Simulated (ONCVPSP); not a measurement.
**An ONCV potential for cobalt, from input to tests**

Task: generate the file, and judge it by its errors in other configurations, its logarithmic derivatives, its ghosts and its cutoff.

Program: ONCVPSP 4.0.1.1 (patched build). Reference atom: LDA (Perdew-Wang 92), scalar-relativistic, spherical and spin-unpolarised. All values are calculated.

### Step 1. The atom and the settings

The settings as typed:

```
element                 : cobalt (Co, Z = 27)
type                    : optimised norm-conserving Vanderbilt (ONCV)
frozen core             : [Ne]
valence charge          : 17
reference configuration : 3s2 3p6 3d7 4s2
partial waves           : 3s+4s: rc 1.15 bohr, ncon 4, nbas 8, qcut 11.8 1/bohr, 3 projectors, debl 3.4 Ha; 3p: rc 0.95 bohr, ncon 3, nbas 7, qcut 14 1/bohr, 3 projectors, debl 3.2 Ha; 3d: rc 1.10 bohr, ncon 4, nbas 8, qcut 12 1/bohr, 2 projectors, debl 3.1 Ha; f scattering state at 0.11 Ha: rc 0.90 bohr, ncon 4, nbas 8, qcut 12 1/bohr, 1 projector
local potential         : polynomial inside 0.90 bohr (lpopt 5, dvloc0 1 Ha)
core correction         : Teter function, fcfact 2.5, rcfact 1.05
```

### Step 2. Generating the potential

File Co.dat:

```
# ATOM AND REFERENCE CONFIGURATION
# atsym  z   nc   nv     iexc    psfile
  Co 27.00    3    4  -001012      upf
#
#   n    l    f
    1    0    2.00
    2    0    2.00
    2    1    6.00
    3    0    2.00
    3    1    6.00
    3    2    7.00
    4    0    2.00
#
# PSEUDOPOTENTIAL AND OPTIMIZATION
# lmax
    3
#
#   l,   rc,      ep,       ncon, nbas, qcut
    0    1.15    0.00    4    8   11.80
    1    0.95    0.00    3    7   14.00
    2    1.10    0.00    4    8   12.00
    3    0.90    0.11    4    8   12.00
#
# LOCAL POTENTIAL
# lloc, lpopt,  rc(5),   dvloc0
    4    5    0.90    1.00
#
# VANDERBILT-KLEINMAN-BYLANDER PROJECTORs
# l, nproj, debl
    0    3    3.40
    1    3    3.20
    2    2    3.10
    3    1    1.00
#
# MODEL CORE CHARGE
# icmod, fcfact, rcfact
    3    2.50    1.05
#
# LOG DERIVATIVE ANALYSIS
# epsh1, epsh2, depsh
   -5.00    5.00    0.04
#
# OUTPUT GRID
# rlmax, drl
    6.00    0.01
#
# TEST CONFIGURATIONS
# ncnf
    4
# nvcnf
#   n    l    f
    4
    3    0    2.00
    3    1    6.00
    3    2    7.00
    4    0    1.00
#
    4
    3    0    2.00
    3    1    6.00
    3    2    7.00
    4    0    0.00
#
    4
    3    0    2.00
    3    1    6.00
    3    2    6.00
    4    0    0.00
#
    4
    3    0    2.00
    3    1    6.00
    3    2    8.00
    4    0    0.00
#
```

Launch:

```console
$ oncvpsp.x < Co.dat > Co.out
```

Output in Co.out (without the consistency checks and plot data):

```text
ONCVPSP  (Optimized Norm-Conservinng Vanderbilt PSeudopotential)
scalar-relativistic version 4.0.1.1, modified

#   n    l    f        energy (Ha)
    1    0    2.00    -2.7843962E+02
    2    0    2.00    -3.2967196E+01
    2    1    6.00    -2.8276502E+01
    3    0    2.00    -3.7437557E+00
    3    1    6.00    -2.4076513E+00
    3    2    7.00    -3.1094340E-01
    4    0    2.00    -2.0850416E-01

Reference configufation results
  iterations    30
  all-electron total energy (Ha)   -1.39077762D+03

Begin loop to  construct optimized pseudo wave functions
and semi-local pseudopoentials for all angular momenta

   Wellstate for l =  0  n =  6
     eigenvalue =   3.1915
     asymptotic potential =   3.6915
     half-point radius =  3.2412

Calculating optimized projector #   1

 for l=   0

    Fraction of norm inside rc  0.894346
    Optimizing pswf for qcut=  11.80 a_B^-1,  ecut=  69.58 Ha
    Residual kinetic energy error=  3.54D-07 Ha

    Energy error per electron        Cutoff
         Ha          eV             Ha
         0.01000     0.27211       35.80
         0.00100     0.02721       46.44
         0.00010     0.00272       54.77
         0.00001     0.00027       61.30

Calculating optimized projector #   2

 for l=   0

    Fraction of norm inside rc  0.031144
    Optimizing pswf for qcut=  11.80 a_B^-1,  ecut=  69.58 Ha
    Residual kinetic energy error=  1.65D-07 Ha

    Energy error per electron        Cutoff
         Ha          eV             Ha
         0.01000     0.27211       22.99
         0.00100     0.02721       38.46
         0.00010     0.00272       49.52
         0.00001     0.00027       58.01

Calculating optimized projector #   3

 for l=   0

    Fraction of norm inside rc  0.040879
    Optimizing pswf for qcut=  11.80 a_B^-1,  ecut=  69.58 Ha
    Residual kinetic energy error=  9.65D-07 Ha

    Energy error per electron        Cutoff
         Ha          eV             Ha
         0.01000     0.27211       29.88
         0.00100     0.02721       43.99
         0.00010     0.00272       54.61
         0.00001     0.00027       62.70

   Wellstate for l =  1  n =  4
     eigenvalue =   0.7923
     asymptotic potential =   1.2923
     half-point radius =  2.0780

   Wellstate for l =  1  n =  5
     eigenvalue =   3.9923
     asymptotic potential =   4.4923
     half-point radius =  2.1326

Calculating optimized projector #   1

 for l=   1

    Fraction of norm inside rc  0.702477
    Optimizing pswf for qcut=  14.02 a_B^-1,  ecut=  98.29 Ha
    Residual kinetic energy error=  5.25D-07 Ha

    Energy error per electron        Cutoff
         Ha          eV             Ha
         0.01000     0.27211       27.72
         0.00100     0.02721       47.37
         0.00010     0.00272       71.13
         0.00001     0.00027       83.77

Calculating optimized projector #   2

 for l=   1

    Fraction of norm inside rc  0.074893
    Optimizing pswf for qcut=  14.02 a_B^-1,  ecut=  98.29 Ha
    Residual kinetic energy error=  2.13D-07 Ha

    Energy error per electron        Cutoff
         Ha          eV             Ha
         0.01000     0.27211       24.23
         0.00100     0.02721       32.65
         0.00010     0.00272       64.25
         0.00001     0.00027       80.21

Calculating optimized projector #   3

 for l=   1

    Fraction of norm inside rc  0.047588
    Optimizing pswf for qcut=  14.02 a_B^-1,  ecut=  98.29 Ha
    Residual kinetic energy error=  5.46D-07 Ha

    Energy error per electron        Cutoff
         Ha          eV             Ha
         0.01000     0.27211       25.91
         0.00100     0.02721       34.95
         0.00010     0.00272       68.41
         0.00001     0.00027       83.96

   Wellstate for l =  2  n =  5
     eigenvalue =   2.7891
     asymptotic potential =   3.2891
     half-point radius =  2.9305

Calculating optimized projector #   1

 for l=   2

    Fraction of norm inside rc  0.627763
    Optimizing pswf for qcut=  12.00 a_B^-1,  ecut=  71.97 Ha
    Residual kinetic energy error=  2.33D-04 Ha

    Energy error per electron        Cutoff
         Ha          eV             Ha
         0.01000     0.27211       55.90
         0.00100     0.02721       65.65
         0.00010     0.00272      110.38
         0.00001     0.00027      200.45

Calculating optimized projector #   2

 for l=   2

    Fraction of norm inside rc  0.066243
    Optimizing pswf for qcut=  12.00 a_B^-1,  ecut=  71.97 Ha
    Residual kinetic energy error=  3.59D-04 Ha

    Energy error per electron        Cutoff
         Ha          eV             Ha
         0.01000     0.27211       55.07
         0.00100     0.02721       67.04
         0.00010     0.00272       99.40
         0.00001     0.00027      222.97

   Wellstate for l =  3  n =  4
     eigenvalue =   0.1100
     asymptotic potential =   0.6100
     half-point radius = 25.6402

Calculating optimized projector #   1

 for l=   3

    Fraction of norm inside rc  0.000000
    Optimizing pswf for qcut=  12.00 a_B^-1,  ecut=  72.05 Ha
    Residual kinetic energy error=  2.83D-10 Ha

    Energy error per electron        Cutoff
         Ha          eV             Ha
         0.01000     0.27211        0.17
         0.00100     0.02721        0.38
         0.00010     0.00272        0.84
         0.00001     0.00027        2.21

Construct Vanderbilt / Kleinmman-Bylander projectors

B matrix Hermiticity error, ll=   0
   1   2    3.6776E-04
   1   3    7.7869E-04
   2   3   -1.1017E-04

  Orthonormal projector coefficients  2.5230E+01  4.6763E+00  6.0210E-01

B matrix Hermiticity error, ll=   1
   1   2    5.2159E-04
   1   3   -9.4748E-04
   2   3    2.0962E-04

  Orthonormal projector coefficients  7.5448E+00  9.0472E-01  5.7286E-02

B matrix Hermiticity error, ll=   2
   1   2   -3.2531E-04

  Orthonormal projector coefficients -1.1061E+01 -3.5093E+00

Model core correction analysis
  based on d2Exc/dn_idn_j

d2excae - all-electron derivatives

   -4.107385D-02   -3.845233D-02   -2.861423D-02   -2.256205D-03
   -3.845246D-02   -3.691757D-02   -2.807821D-02   -2.740832D-03
   -2.861455D-02   -2.807842D-02   -2.542895D-02   -7.106564D-03
   -2.256203D-03   -2.740763D-03   -7.105186D-03   -2.904129D-02

d2excps - pseudofunction derivatives with no core correction

   -4.450135D-02   -4.163256D-02   -3.241306D-02   -2.549531D-03
   -4.163275D-02   -3.979360D-02   -3.186422D-02   -2.963039D-03
   -3.241341D-02   -3.186444D-02   -2.790813D-02   -7.272439D-03
   -2.549561D-03   -2.962978D-03   -7.271066D-03   -2.906308D-02

rms 2nd derivative error    2.552577E-03

rmatch, rhocmatch    0.3920   51.9854

Teter function model core charge with specified parameters

d2excps - pseudofunction derivatives with core correction

   -4.254442D-02   -4.050220D-02   -3.191197D-02   -2.414360D-03
   -4.050229D-02   -3.903784D-02   -3.149416D-02   -2.885346D-03
   -3.191225D-02   -3.149436D-02   -2.770865D-02   -7.238308D-03
   -2.414361D-03   -2.885280D-03   -7.236935D-03   -2.905374D-02

rms 2nd derivative error    2.022884E-03

Pseudoatom total energy -144.567897

Diagnostic tests using Vanderbilt-Kleinman-Bylander pseudopotentials
  1 or more projectors used as specified by nproj input data

   l    rcore       rmatch      e in        delta e   norm test  slope test

   0   1.1504842   1.1854154  -3.7437557   0.0000044   1.0002016   1.0002032
   0   1.1504842   1.1854154  -0.2085042   0.0000081   1.0000735   1.0000599
   0   1.1504842   1.1854154   3.1914958   0.0001934   1.0004296   1.0004296

   1   0.9500474   0.9788929  -2.4076513   0.0000394   1.0001730   1.0002563
   1   0.9500474   0.9788929   0.7923487   0.0002420   1.0004334   1.0004334
   1   0.9500474   0.9788929   3.9923487   0.0004885   1.0005920   1.0005920

   2   1.1033030   1.1368017  -0.3109434  -0.0000021   1.0001131   1.0001189
   2   1.1033030   1.1368017   2.7890566   0.0000334   1.0003437   1.0003437

   3   0.9002507   0.9275842   0.1100000   0.0002485   1.0000064   1.0000064

 Testing for bound ghosts
   n   l    E NL Schr. Eq   E Basis Diag.   E Cutoff

   1   0       -3.743751       -3.743738    264.28
   2   0       -0.208496        0.047158    264.28

   2   1       -2.407612       -2.406183    335.11

   3   2       -0.310946       -0.296493    282.77

 Testing for highly-localized positive-energy ghosts
       l    <radius>/rc     E Basis Diag.   E Cutoff

Test configuration 0

   n   l     f        eae           eps        diff
   1   0  2.0000 -278.43961764
   2   0  2.0000  -32.96719592
   2   1  6.0000  -28.27650171
   3   0  2.0000   -3.74375572   -3.74375129    4.44D-06
   3   1  6.0000   -2.40765133   -2.40761190    3.94D-05
   3   2  7.0000   -0.31094340   -0.31094551   -2.11D-06
   4   0  2.0000   -0.20850416   -0.20849604    8.12D-06

    Total energies and differences
      AE_ref= -1.39077762D+03  AE_tst= -1.39077762D+03  dif=  0.00D+00
      PS_ref= -1.44567897D+02  PS_tst= -1.44567897D+02  dif=  1.42D-13
      PSP excitation error= -1.42D-13

Test configuration 1

   n   l     f        eae           eps        diff
   1   0  2.0000 -278.76873356
   2   0  2.0000  -33.28926021
   2   1  6.0000  -28.59917884
   3   0  2.0000   -4.07085381   -4.07069469    1.59D-04
   3   1  6.0000   -2.73511712   -2.73491314    2.04D-04
   3   2  7.0000   -0.63530746   -0.63545436   -1.47D-04
   4   0  1.0000   -0.48042691   -0.48036425    6.27D-05

    Total energies and differences
      AE_ref= -1.39077762D+03  AE_tst= -1.39043626D+03  dif=  3.41D-01
      PS_ref= -1.44567897D+02  PS_tst= -1.44226538D+02  dif=  3.41D-01
      PSP excitation error= -2.26D-06

Test configuration 2

   n   l     f        eae           eps        diff
   1   0  2.0000 -279.15070235
   2   0  2.0000  -33.66025973
   2   1  6.0000  -28.97112778
   3   0  2.0000   -4.44798890   -4.44767749    3.11D-04
   3   1  6.0000   -3.11245936   -3.11206296    3.96D-04
   3   2  7.0000   -1.00676468   -1.00715330   -3.89D-04

    Total energies and differences
      AE_ref= -1.39077762D+03  AE_tst= -1.38980865D+03  dif=  9.69D-01
      PS_ref= -1.44567897D+02  PS_tst= -1.43598986D+02  dif=  9.69D-01
      PSP excitation error=  5.76D-05

Test configuration 3

   n   l     f        eae           eps        diff
   1   0  2.0000 -279.88273275
   2   0  2.0000  -34.41401654
   2   1  6.0000  -29.72276643
   3   0  2.0000   -5.15475253   -5.15567805   -9.26D-04
   3   1  6.0000   -3.81085402   -3.81131592   -4.62D-04
   3   2  6.0000   -1.67140736   -1.67072430    6.83D-04

    Total energies and differences
      AE_ref= -1.39077762D+03  AE_tst= -1.38847857D+03  dif=  2.30D+00
      PS_ref= -1.44567897D+02  PS_tst= -1.42268808D+02  dif=  2.30D+00
      PSP excitation error= -3.81D-05

Test configuration 4

   n   l     f        eae           eps        diff
   1   0  2.0000 -278.56366222
   2   0  2.0000  -33.06007900
   2   1  6.0000  -28.37244271
   3   0  2.0000   -3.86524403   -3.86398558    1.26D-03
   3   1  6.0000   -2.53500769   -2.53369676    1.31D-03
   3   2  8.0000   -0.46181364   -0.46193410   -1.20D-04

    Total energies and differences
      AE_ref= -1.39077762D+03  AE_tst= -1.39053175D+03  dif=  2.46D-01
      PS_ref= -1.44567897D+02  PS_tst= -1.44322412D+02  dif=  2.45D-01
      PSP excitation error=  3.81D-04
```

Run time: 8 s. Hardware: 1 thread of Neoverse-N1, shared host.

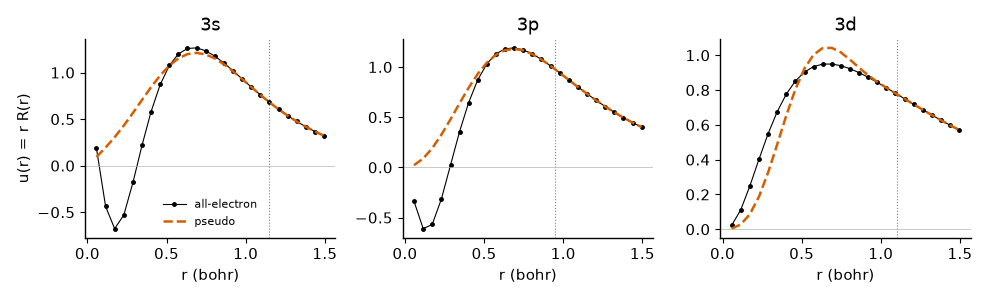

Bound waves of the atom and their pseudo partners (3s, 3p, 3d), with the matching radii dotted. The curves join 26 sampled radii, too few to resolve the innermost nodes.

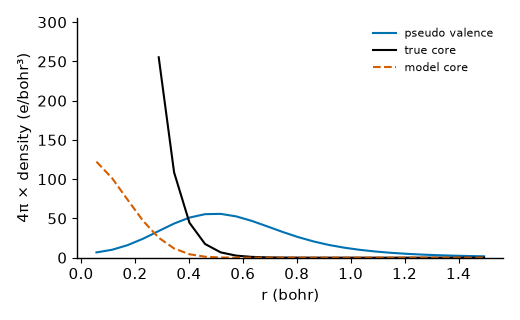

Valence density, true core and model core. The true core is left out near the nucleus, where the program caps it.

### Step 3. Transferability, from the output's test configurations

The tests as a table, with energies relative to 3s2 3p6 3d7 4s2.

```tsv
valence configuration	charge	ΔE all-electron (eV)	error AE − PS (meV)
3s2 3p6 3d7 4s1	+1	9.289	-0.1
3s2 3p6 3d7 4s0	+2	26.367	+1.6
3s2 3p6 3d6 4s0	+3	62.560	-1.0
3s2 3p6 3d8 4s0	+1	6.690	+10
```

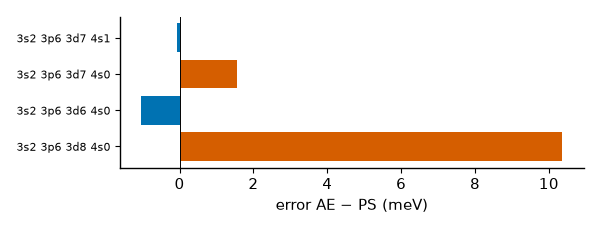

Error of the potential in each test configuration.

### Step 4. Scattering by logarithmic derivatives

Taken from the files of the generation run. The phase is arctan(r·R′/R) of the radial function R, unwrapped, with energies in Ha. A pole is an energy at which the radial function vanishes at the test radius. The pseudo phase is shifted by a multiple of π to meet the all-electron one at the reference energy. Levels narrower than the energy grid can be missing from the poles. The last column is the largest difference on the grid between −0.5 and +0.5 Ha.

```tsv
channel	radius (bohr)	reference (Ha)	poles AE	poles PS	window around the reference with phases within 0.05 rad (Ha)	largest difference near zero (rad)
s	1.16	-0.21	-2.47	-2.47	the whole range	0.000
p	0.96	-2.41	1.13	1.13	the whole range	0.000
d	1.12	-0.31	1.44	1.44	the whole range	0.000
f	0.91	0.11	none	none	the whole range	0.000
```

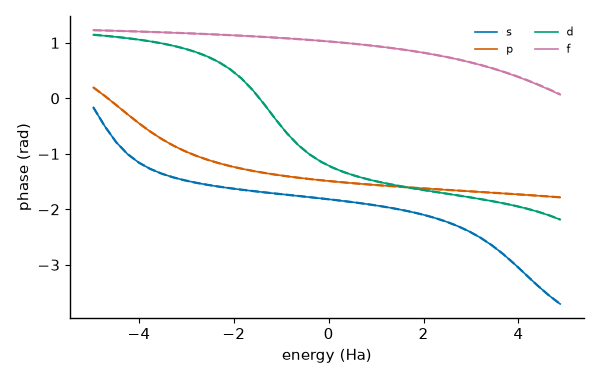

Phases by channel: all-electron solid, pseudo dashed.

### Step 5. Plane-wave cutoff and ghosts

From the same output: the cutoffs (Ha) at which the residual kinetic energy of the hardest occupied pseudo-wave falls to 1 and 0.1 mHa per electron are 66 Ha and 110 Ha.

The program's own ghost test: no bound ghost flagged; no localised positive-energy state flagged.

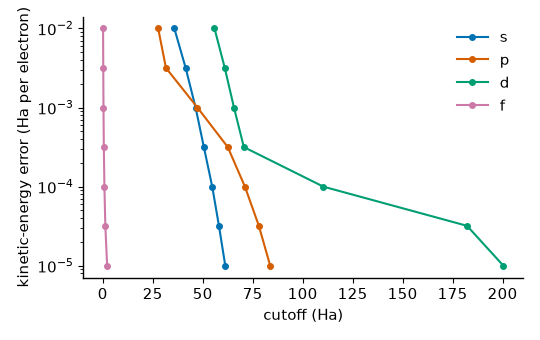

Convergence profile of the first projector's wave in each channel.

### Step 6. Summary of results

```
                                                quantity                         value
  cutoffs for 1 and 0.1 mHa per electron, occupied waves              66 Ha and 110 Ha
                                            bound ghosts                    none found
                                          GHOST(+) flags            none at low energy
                            largest test error (AE − PS)  +10 meV, for 3s2 3p6 3d8 4s0
largest phase difference near zero energy, channels read                     0.000 rad
 rms error of d²Exc/dn², without and with the model core             2.55 and 2.02 mHa
```

The worst unpolarised test, 3s2 3p6 3d8 4s0, is off by 10 meV on 6.7 eV; by total energies transferability rates as good. By its cutoff, 66 Ha for the looser tolerance, it is very hard. At the looser tolerance the 3d wave is the slowest; 3p needs 47 Ha. It is free of bound ghosts as far as tested. Near zero energy the phases of the channels with partial waves agree within 0.001 rad. These are tests on the free atom; a crystal test is still owed.
